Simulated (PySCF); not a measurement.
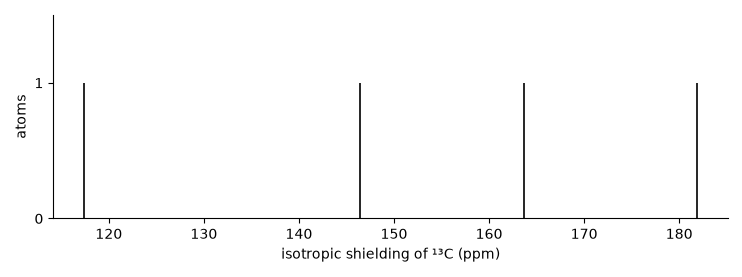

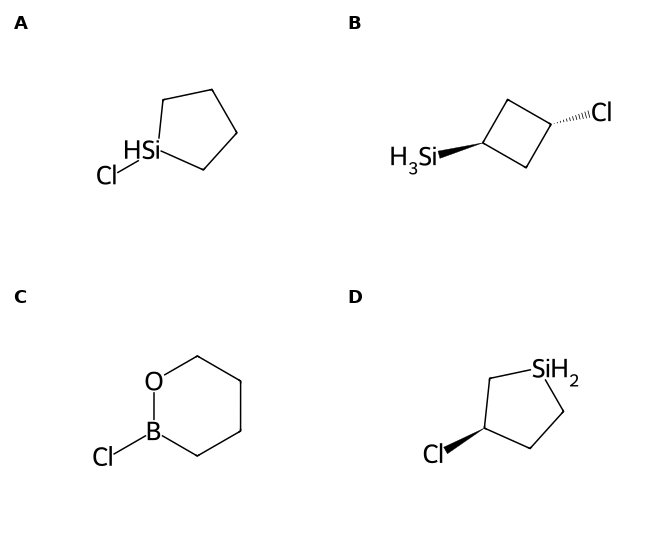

The sticks are computed shieldings of one of the molecules, for one fixed geometry (GFN2-xTB) with near-equal lines merged to their mean. Low shielding means a high chemical shift. Method: GIAO PBE0/pcSseg-1 NMR shielding, non-relativistic, gas phase (PySCF 2.14.0).

**Which molecule gives this pattern?**

D, `Cl[C@@H]1CC[SiH2]C1`. Its 4 C atoms give lines at 117.4, 146.5, 163.7, 181.9 ppm.

The geometry is semi-empirical. Around B, Si such bond lengths and angles can be off by a tenth of an ångström or more and by several degrees, and values that hang on the shape move with them.

Cost: 4 timed runs behind this (PBE0/pcSseg-1 NMR shielding; inputs of 15 atoms) needed 38 to 47 s of wall time each, on one thread of Arm Neoverse N1. The hosts were shared with other jobs, which can slow a run.
